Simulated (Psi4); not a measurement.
## Single-point calculation of BH₄ (charge −1)

The run: single-point calculation of BH₄, charge −1. Method and program: FNO-CCSD(T)/cc-pVTZ, RHF (Psi4 1.11).

The geometry was optimised with B3LYP/pcseg-1 (4 decimals).

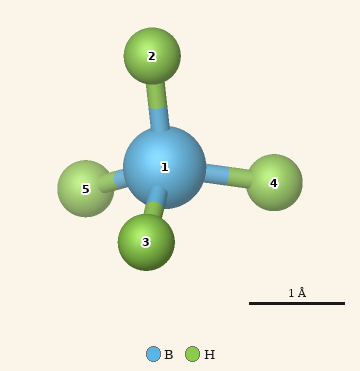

Figure 1. The structure (ball-and-stick view, seen on its broad side; atoms are numbered from 1 in the order of the input).

### Results in brief

| quantity | value |
| --- | --- |
| outcome | converged |
| total energy | −27.182033 hartree |
| SCF energy | −26.986295 hartree |
| MP2 energy | −27.151811 hartree |
| CCSD energy | −27.176608 hartree |
| correlation energy | −0.195738 hartree |
| (T) correction | −0.005425 hartree |
| basis functions | 86 |
| T1 diagnostic | 0.010 |
| HOMO of the SCF reference | −5.10 eV |
| LUMO of the SCF reference | 10.77 eV |
| hardware | 1 thread of AMD EPYC (Zen 5), 176 GiB of memory available, shared host |
| wall time | 10 s |
| peak memory | 0.65 GiB |

### Input file (bh4.py)
```python
import psi4
from rdkit import Chem

psi4.set_memory('1600 MB')
psi4.set_num_threads(1)
psi4.set_output_file('psi4.out', False)

rd = Chem.SDMolSupplier('bh4.sdf', removeHs=False, sanitize=False)[0]
xyz = rd.GetConformer().GetPositions()
atoms = '\n'.join(f'{a.GetSymbol()} {x:.4f} {y:.4f} {z:.4f}' for a, (x, y, z) in zip(rd.GetAtoms(), xyz))
geom = psi4.geometry('-1 1\n' + atoms + '\nsymmetry c1')

psi4.set_options({
    'scf_type': 'pk',
    'freeze_core': True,
})

E, wfn = psi4.energy('fno-ccsd(t)/cc-pVTZ', molecule=geom, return_wfn=True)
print('E =', round(E, 9))
```

### File bh4.sdf
```

     RDKit          3D

  5  4  0  0  0  0  0  0  0  0999 V2000
    0.0001    0.0002   -0.0001 B   0  0  0  0  0  0  0  0  0  0  0  0
    0.6941    1.0118    0.2209 H   0  0  0  0  0  0  0  0  0  0  0  0
    0.7372   -1.0028   -0.0681 H   0  0  0  0  0  0  0  0  0  0  0  0
   -0.6094    0.1417   -1.0783 H   0  0  0  0  0  0  0  0  0  0  0  0
   -0.8215   -0.1503    0.9253 H   0  0  0  0  0  0  0  0  0  0  0  0
  2  1  1  0
  3  1  1  0
  4  1  1  0
  5  1  1  0
M  CHG  1   1  -1
M  END
$$$$
```

Launch command:
```bash
python bh4.py
```

### The program's output
```
Psi4 1.11 release

   => Loading Basis Set <=

    Name: CC-PVTZ
    Role: ORBITAL
    Keyword: BASIS

         ---------------------------------------------------------
                                   SCF
                              RHF Reference
                        1 Threads,   1525 MiB Core
         ---------------------------------------------------------

  ==> Geometry <==

    Molecular point group: c1
    Full point group: C1

    Geometry (in Angstrom), charge = -1, multiplicity = 1:

       Center              X                  Y                   Z               Mass
    ------------   -----------------  -----------------  -----------------  -----------------
         B           -0.000000000000     0.000026802778    -0.000013401389    11.009305360000
         H            0.694000000000     1.011626802778     0.220986598611     1.007825032230
         H            0.737100000000    -1.002973197222    -0.068013401389     1.007825032230
         H           -0.609500000000     0.141526802778    -1.078213401389     1.007825032230
         H           -0.821600000000    -0.150473197222     0.925386598611     1.007825032230

  Running in c1 symmetry.

  Rotational constants: A =      4.03690  B =      4.03659  C =      4.03597 [cm^-1]
  Rotational constants: A = 121023.15446  B = 121013.81642  C = 120995.44113 [MHz]
  Nuclear repulsion =   10.049801616175417

  Charge       = -1
  Multiplicity = 1
  Electrons    = 10
  Nalpha       = 5
  Nbeta        = 5

  ==> Algorithm <==

  SCF Algorithm Type is PK.
  DIIS enabled.
  MOM disabled.
  Fractional occupation disabled.
  Guess Type is SAD.
  Energy threshold   = 1.00e-08
  Density threshold  = 1.00e-08
  Integral threshold = 1.00e-12

  ==> Primary Basis <==

  Basis Set: CC-PVTZ
    Blend: CC-PVTZ
    Number of shells: 34
    Number of basis functions: 86
    Number of Cartesian functions: 95
    Spherical Harmonics?: true
    Max angular momentum: 3

  ==> Integral Setup <==

  Using in-core PK algorithm.
   Calculation information:
      Number of atoms:                   5
      Number of AO shells:              34
      Number of primitives:             58
      Number of atomic orbitals:        95
      Number of basis functions:        86

      Integral cutoff                 1.00e-12
      Number of threads:                 1

  Performing in-core PK
  Using 13998822 doubles for integral storage.
  We computed 177310 shell quartets total.
  Whereas there are 177310 unique shell quartets.

  ==> DiskJK: Disk-Based J/K Matrices <==

    J tasked:                  Yes
    K tasked:                  Yes
    wK tasked:                  No
    Memory [MiB]:             1144
    Schwarz Cutoff:          1E-12

  Minimum eigenvalue in the overlap matrix is 2.0270617648E-03.
  Reciprocal condition number of the overlap matrix is 3.2944499923E-04.
    Using symmetric orthogonalization.

  ==> Pre-Iterations <==

  SCF Guess: Superposition of Atomic Densities via on-the-fly atomic UHF (no occupation information).

   -------------------------
    Irrep   Nso     Nmo
   -------------------------
     A         86      86
   -------------------------
    Total      86      86
   -------------------------

  ==> Iterations <==

                        Total Energy        Delta E     RMS |[F,P]|

   @RHF iter SAD:   -26.28069542485430   -2.62807e+01   0.00000e+00
   @RHF iter   1:   -26.90269897732680   -6.22004e-01   3.81894e-03 DIIS/ADIIS
   @RHF iter   2:   -26.97718396164122   -7.44850e-02   1.34141e-03 DIIS/ADIIS
   @RHF iter   3:   -26.98583416816593   -8.65021e-03   1.87916e-04 DIIS/ADIIS
   @RHF iter   4:   -26.98628580712582   -4.51639e-04   2.36335e-05 DIIS
   @RHF iter   5:   -26.98629506888937   -9.26176e-06   2.58709e-06 DIIS
   @RHF iter   6:   -26.98629517733795   -1.08449e-07   2.32249e-07 DIIS
   @RHF iter   7:   -26.98629517796031   -6.22361e-10   2.00105e-08 DIIS
   @RHF iter   8:   -26.98629517796379   -3.47811e-12   1.30901e-09 DIIS
  Energy and wave function converged.

  ==> Post-Iterations <==

    Orbital Energies [Eh]
    ---------------------

    Doubly Occupied:

       1A     -7.291734     2A     -0.446382     3A     -0.187622
       4A     -0.187613     5A     -0.187562

    Virtual:

       6A      0.395833     7A      0.408645     8A      0.408657
       9A      0.408658    10A      0.506777    11A      0.506781
      12A      0.506793    13A      0.717412    14A      0.764679
      15A      0.764693    16A      0.788603    17A      0.788648
      18A      0.788657    19A      0.928015    20A      1.102986
      21A      1.103015    22A      1.103028    23A      1.243980
      24A      1.244008    25A      1.244055    26A      1.383570
      27A      1.383592    28A      1.383656    29A      1.715827
      30A      1.715883    31A      1.715909    32A      1.721717
      33A      1.721823    34A      1.981484    35A      1.996325
      36A      1.996374    37A      1.996380    38A      2.231509
      39A      2.319579    40A      2.319581    41A      2.516772
      42A      2.516799    43A      2.516818    44A      2.603462
      45A      2.603549    46A      2.603573    47A      3.063784
      48A      3.063818    49A      3.063863    50A      3.369933
      51A      3.369985    52A      3.370035    53A      3.627468
      54A      3.811296    55A      3.811335    56A      3.811385
      57A      3.850361    58A      3.850416    59A      4.224202
      60A      4.224276    61A      4.224371    62A      4.488559
      63A      4.488618    64A      4.488723    65A      4.522054
      66A      4.522189    67A      4.522216    68A      4.614360
      69A      4.614468    70A      4.656895    71A      4.798691
      72A      4.798727    73A      4.798769    74A      5.032351
      75A      5.032695    76A      5.032966    77A      5.221670
      78A      5.221869    79A      5.240783    80A      5.366676
      81A      5.366704    82A      5.366780    83A      5.573516
      84A      5.573698    85A      5.573770    86A     12.334013

    Final Occupation by Irrep:
              A
    DOCC [     5 ]
    NA   [     5 ]
    NB   [     5 ]

  @RHF Final Energy:   -26.98629517796379

   => Energetics <=

    Nuclear Repulsion Energy =             10.0498016161754169
    One-Electron Energy =                 -57.4703657779519830
    Two-Electron Energy =                  20.4342689838127782
    Total Energy =                        -26.9862951779637896

Computation Completed

Properties will be evaluated at   0.000000,   0.000000,   0.000000 [a0]

Properties computed using the SCF density matrix

 Multipole Moments:

 ------------------------------------------------------------------------------------
     Multipole            Electronic (a.u.)      Nuclear  (a.u.)        Total (a.u.)
 ------------------------------------------------------------------------------------

 L = 1.  Multiply by 2.5417464519 to convert [e a0] to [Debye]
 Dipole X            :          0.0000743            0.0000000            0.0000743
 Dipole Y            :          0.0004458           -0.0003000            0.0001458
 Dipole Z            :         -0.0001889            0.0001500           -0.0000389
 Magnitude           :                                                    0.0001682

 ------------------------------------------------------------------------------------

	total time  =          1 seconds =       0.02 minutes
 MINTS: Wrapper to libmints.

   Calculation information:
      Number of threads:                 1
      Number of atoms:                   5
      Number of AO shells:              34
      Number of SO shells:              34
      Number of primitives:             58
      Number of atomic orbitals:        95
      Number of basis functions:        86

      Number of irreps:                  1
      Integral cutoff                 1.00e-12
      Number of functions per irrep: [  86 ]

 OEINTS: Overlap, kinetic, potential, dipole, and quadrupole integrals
         stored in file 35.

      Computing two-electron integrals...done
      Computed 6883668 non-zero two-electron integrals.
        Stored in file 33.

        *******************************************************
        *                                                     *
        *               Frozen Natural Orbitals               *
        *                                                     *
        *******************************************************

        ==> Transform (OV|OV) integrals <==

	Presorting SO-basis two-electron integrals.
	Sorting File: SO Ints (nn|nn) nbuckets = 1
	Constructing frozen core operators
	Starting first half-transformation.
	Sorting half-transformed integrals.
	First half integral transformation complete.
	Starting second half-transformation.
	Two-electron integral transformation complete.

        ==> Build MP2 amplitudes, OPDM, and NOs <==

        OS MP2 correlation energy:            -0.141531783132
        SS MP2 correlation energy:            -0.023983567746
        MP2 correlation energy:               -0.165515350878
      * MP2 total energy:                    -27.151810528841

        Cutoff for significant NO occupancy: 1.000e-06

        No. virtuals per irrep (original):  [  81 ]
        No. virtuals per irrep (truncated): [  81 ]

        Retaining 81 of 81 virtual orbitals.

	total time  =          1 seconds =       0.02 minutes

        ==> Transform all two-electron integrals <==

	Presorting SO-basis two-electron integrals.
	Sorting File: SO Ints (nn|nn) nbuckets = 1
	Constructing frozen core operators
	Starting first half-transformation.
	Sorting half-transformed integrals.
	First half integral transformation complete.
	Starting second half-transformation.
	Two-electron integral transformation complete.

	total time  =          2 seconds =       0.03 minutes

        **********************************************************
        *                                                        *
        *                   CCSD Integral Sort                   *
        *                                                        *
        **********************************************************

        CC integral sort will use                    504.87 mb

        Number of (ab|cd) temporary files:                2
        Number of (ab|ci) temporary files:                3
        Starting temporary file number:                 270

        Initial sort........done.

        Sort (IJ|KL)........done.
        Sort (IJ|KA) 1/2....done.
        Sort (IJ|KA) 2/2....done.
        Sort (IA|JB)........done.
        Sort (IJ|AB)........done.
        Sort (IA|BC) 1/3....done.
        Sort (IA|BC) 2/3....done.
        Sort (IA|BC) 3/3....done.
        Sort (AB|CD) 1/2....done.
        Sort (AB|CD) 2/2....done.

	total time  =          1 seconds =       0.02 minutes

        *****************************************************
        *                                                   *
        *                       CCSD                        *
        *                                                   *
        *****************************************************

  ==> Input parameters <==

        Freeze core orbitals?                 yes
        Use frozen natural orbitals?          yes
        r_convergence:                  1.000e-07
        e_convergence:                  1.000e-06
        Number of DIIS vectors:                 8
        Number of frozen core orbitals:         1
        Number of active occupied orbitals:     4
        Number of active virtual orbitals:     81
        Number of frozen virtual orbitals:      0

  ==> Memory <==

        available memory =                           1525.88 mb
        minimum memory requirements for CCSD =          2.51 mb
        (T) algorithm:                                  1.65 mb (low-memory)
        memory requirements for CCSD(T) =               1.65 mb

  ==> Define tiling <==

        v(ab,cd) diagrams will be evaluated in   1 blocks.
        v(ab,ci) diagrams will be evaluated in   1 blocks over ov2.
        v(ab,ci) diagrams will be evaluated in   1 blocks over ov.

  Allocate cpu memory (    86.66 mb).....done.
  Initialize cpu memory..................done.

  ==> MP4(SDQ) <==

        1st-order doubles amplitudes...............done.
        MP2 energy.................................done.
        MP3 energy.................................done.
        2nd-order singles and doubles amplitudes...done.
        MP4(SD)....................................done.
        MP4(Q).....................................done.

  Begin singles and doubles coupled cluster iterations

   Iter  DIIS          Energy       d(Energy)          |d(T)|     time
      0   0 1   -0.1887492889   -0.1887492889    0.0120888628        0
      1   1 1   -0.1897237602   -0.0009744713    0.0049608636        0
      2   2 1   -0.1903472114   -0.0006234512    0.0022090235        0
      3   3 1   -0.1903159894    0.0000312221    0.0003160975        0
      4   4 1   -0.1903116589    0.0000043305    0.0000787936        1
      5   5 1   -0.1903129881   -0.0000013293    0.0000177315        0
      6   6 1   -0.1903131166   -0.0000001285    0.0000028724        0
      7   7 1   -0.1903130399    0.0000000767    0.0000007951        0
      8   8 1   -0.1903130337    0.0000000063    0.0000001523        0
      9   8 2   -0.1903130351   -0.0000000014    0.0000000400        0

  CCSD iterations converged!

        T1 diagnostic:                         0.010274008654
        D1 diagnostic:                         0.016388388368

        OS MP2 FNO correction:                 0.000000000000
        SS MP2 FNO correction:                -0.000000000000
        MP2 FNO correction:                    0.000000000000

        OS MP2 correlation energy:            -0.141531783132
        SS MP2 correlation energy:            -0.023983567746
        MP2 correlation energy:               -0.165515350878
      * MP2 total energy:                    -27.151810528841

        OS MP2.5 correlation energy:          -0.151701245224
        SS MP2.5 correlation energy:          -0.024652889613
        MP2.5 correlation energy:             -0.176354134837
      * MP2.5 total energy:                  -27.162649312801

        OS MP3 correlation energy:            -0.161870707317
        SS MP3 correlation energy:            -0.025322211480
        MP3 correlation energy:               -0.187192918797
      * MP3 total energy:                    -27.173488096761

        OS MP4(SDQ) correlation energy:       -0.165132429699
        SS MP4(SDQ) correlation energy:       -0.022675156860
        MP4(SDQ) correlation energy:          -0.190119546269
      * MP4(SDQ) total energy:               -27.176414724232

        OS CCSD correlation energy:           -0.165680540576
        SS CCSD correlation energy:           -0.024632494506
        CCSD correlation energy:              -0.190313035082
      * CCSD total energy:                   -27.176608213046

  Total time for CCSD iterations:        0.66 s (user)
                                         0.30 s (system)
                                            1 s (total)

  Time per iteration:                    0.07 s (user)
                                         0.03 s (system)
                                         0.11 s (total)

	total time  =          1 seconds =       0.02 minutes

        ==> Resort (ov|vv) integrals for low-memory (T) computation <==

        *******************************************************
        *                                                     *
        *                      CCSD(T)                        *
        *                                                     *
        *******************************************************

        Using low-memory algorithm.

        num_threads:                      1
        available memory:        1525.88 mb
        memory requirements:        1.65 mb

        Number of abc combinations: 91881

        Computing (T) correction...

        % complete  total time
              10.0         1 s
              20.0         1 s
              30.0         1 s
              40.0         1 s
              50.0         2 s
              60.0         2 s
              70.0         2 s
              80.0         2 s
              90.0         2 s

        (T) energy                            -0.005425020392

        CCSD(T) correlation energy            -0.195738055474
      * CCSD(T) total energy                 -27.182033233438

	total time  =          3 seconds =       0.05 minutes
```

### Standard output
```
E = -27.182033233
```

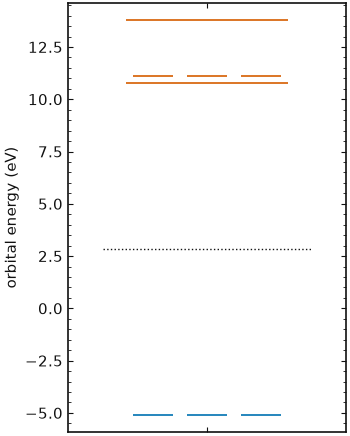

Figure 2. Orbital energies near the frontier (SCF reference); the dotted line parts filled from empty levels, and levels within 0.02 eV of each other stand side by side. Highest filled −5.10 eV, lowest empty 10.77 eV, 15.87 eV apart.
